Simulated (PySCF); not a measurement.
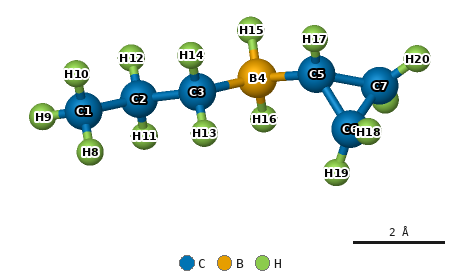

C$_{6}$H$_{14}$B (charge −1), before the relaxation. Style: ball-and-stick. Shown from a free direction.

The start comes from GFN2-xTB.

All numbers below come from PBE0-D3(BJ)/def2-SVP geometry optimisation, gas phase (PySCF 2.14.0, density-fitted response routines).

```xyz
21

C     3.1338   -1.0962    0.6462
C     2.1988   -0.1000   -0.0437
C     0.7269   -0.4835    0.0477
B    -0.2821    0.5895   -0.7102
C    -1.8202    0.0812   -0.4920
C    -2.6010    0.3976    0.7509
C    -2.9976    1.0108   -0.5580
H     2.8753   -1.1895    1.7013
H     4.1793   -0.7845    0.5770
H     3.0415   -2.0817    0.1893
H     2.3370    0.8876    0.4055
H     2.4808   -0.0174   -1.0974
H     0.4626   -0.5708    1.1090
H     0.6087   -1.4877   -0.3800
H    -0.0334    0.6176   -1.9084
H    -0.1362    1.7064   -0.2396
H    -2.0377   -0.9125   -0.8903
H    -3.2669   -0.3434    1.1878
H    -2.1426    1.0418    1.4893
H    -3.9310    0.6856   -1.0122
H    -2.8049    2.0660   -0.7002
```

Question: Predict the outcome.

Answer: The largest moves after the best rigid fit, 0.085 Å, are those of H16 and H17. By element the largest moves are H 0.085 Å, B 0.070 Å, C 0.050 Å. Among the contacts that change: B4–H15 1.224 → 1.257 Å, C6–H19 1.082 → 1.097 Å, C3–H13 1.097 → 1.111 Å, C1–H10 1.090 → 1.104 Å. Bond angles that change, for instance: C3–B4–C5 108.1° → 111.6°, C5–B4–H16 110.2° → 107.9°, H11–C2–H12 107.2° → 104.9°. Over 4 geometry steps the energy falls by 7.93 kJ/mol. Largest force component: 1.1 eV/Å at the start, 0.017 eV/Å at the end.

The structure at the end:

```xyz
21

C     3.1751   -1.0699    0.6344
C     2.1953   -0.1133   -0.0384
C     0.7273   -0.5068    0.0629
B    -0.3064    0.5300   -0.6823
C    -1.8558    0.0604   -0.5059
C    -2.6328    0.4019    0.7413
C    -2.9922    1.0442   -0.5705
H     2.9532   -1.1719    1.7113
H     4.2274   -0.7433    0.5423
H     3.1036   -2.0819    0.1984
H     2.3244    0.8988    0.3887
H     2.4645   -0.0088   -1.1061
H     0.4619   -0.6036    1.1377
H     0.6110   -1.5307   -0.3550
H    -0.0166    0.6074   -1.9030
H    -0.1896    1.6784   -0.1794
H    -2.1174   -0.9294   -0.9150
H    -3.3441   -0.3176    1.1679
H    -2.1221    1.0173    1.4916
H    -3.9461    0.7571   -1.0324
H    -2.7295    2.0986   -0.7163
```

After the run, drawn alike:

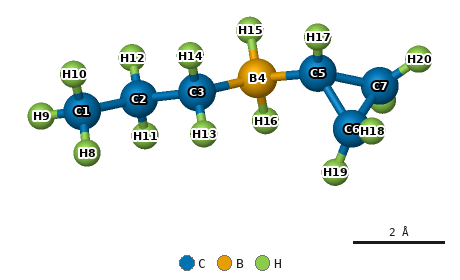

Limits of the set-up: the basis has no diffuse functions, which an anion needs.

Run time: the PBE0-D3(BJ)/def2-SVP geometry optimisation behind this (21 atoms in its input) took 2.7 min of wall time on one thread (processor not recorded).
